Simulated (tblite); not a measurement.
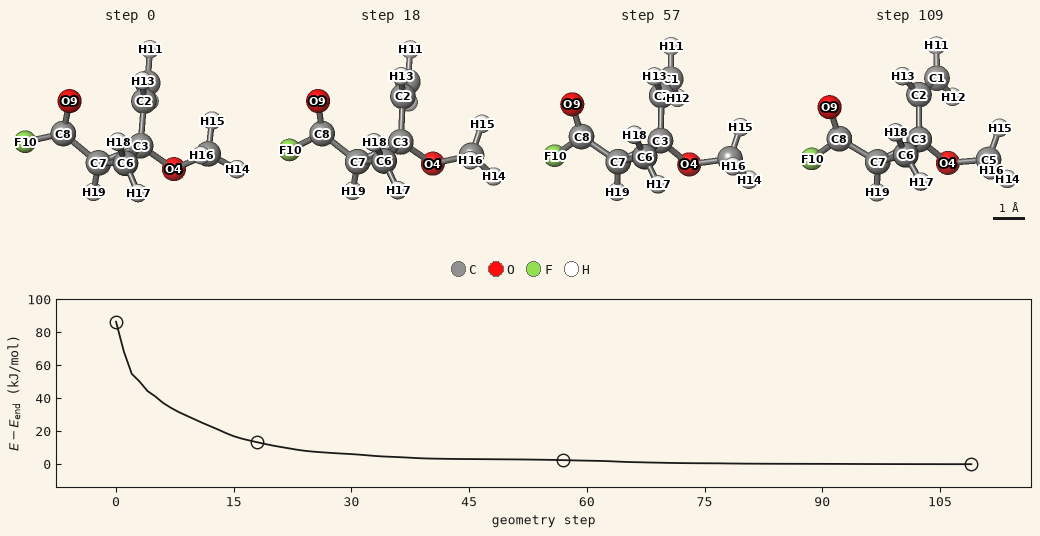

Frames of a relaxation of C7H9FO2, marked on the history of the run. A ball-and-stick model, seen at a tilt.

Theory: GFN2-xTB geometry optimisation, gas phase (tblite 0.8.0). 

What happens along the run?

Answer. The atom that moves furthest after the best rigid fit is H12 (0.85 Å). By element the largest moves are H 0.85 Å, O 0.69 Å, F 0.66 Å, C 0.38 Å. Some distances before and after: C3–C7 1.481 → 1.543 Å, C8–O9 1.232 → 1.184 Å, C7–C8 1.498 → 1.459 Å, C6–H17 1.113 → 1.079 Å. Among the angles between lasting bonds that change: C7–C8–O9 118.1° → 130.5°, C7–C8–F10 121.6° → 110.6°, C3–O4–C5 104.1° → 113.9°. Among other motions, torsion angles change about C2–C3 by about 35°. The energy falls by 86.5 kJ/mol in 109 geometry steps. From step 0 to 18: O9 moves most (0.40 Å), energy −73.1 kJ/mol. From step 18 to 57: F and H atoms move most (0.35 Å), energy −10.9 kJ/mol. From step 57 to 109: H12 moves most (0.52 Å), energy −2.46 kJ/mol.
